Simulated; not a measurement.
# Atoms in BiCl₃

BiCl₃, orthorhombic, space group Pmma (No. 51), a = 10.884 Å, b = 5.409 Å and c = 5.691 Å. This is the relaxed structure, by PBE.

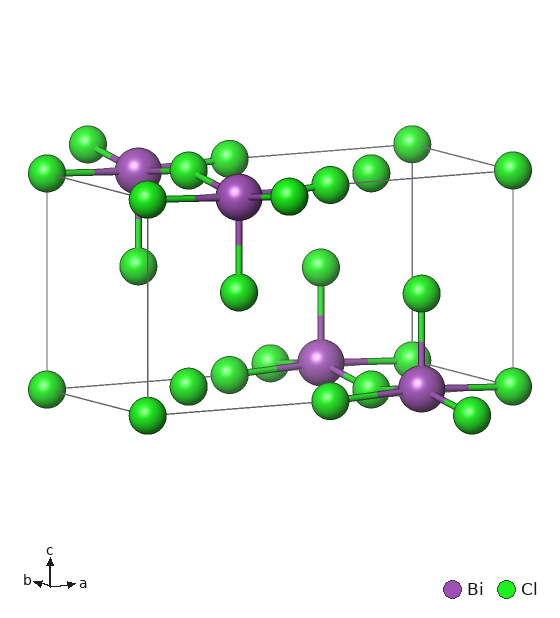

Thin lines mark the conventional cell. Atoms beyond the cell are drawn where they complete the neighbours of those inside.

Each Bi has five Cl neighbours, one at 2.51 Å and four at 2.72–2.73 Å, at the corners of a distorted square pyramid. The BiCl₅ square pyramids share corners with one another. The bonds drawn link the atoms into layers; none run from one layer to the next.

With 2 formula units in a cell of 335.1 Å³ the density is 3.13 g/cm³. This arrangement was built for the calculation; it isn't taken from a measured crystal.

Measured cost: 50 s on 4 threads of Arm Neoverse V2, shared host (cell relaxation, PBE, BiCl3, 8 atoms, k-mesh 4×6×4, cutoff 420 eV).
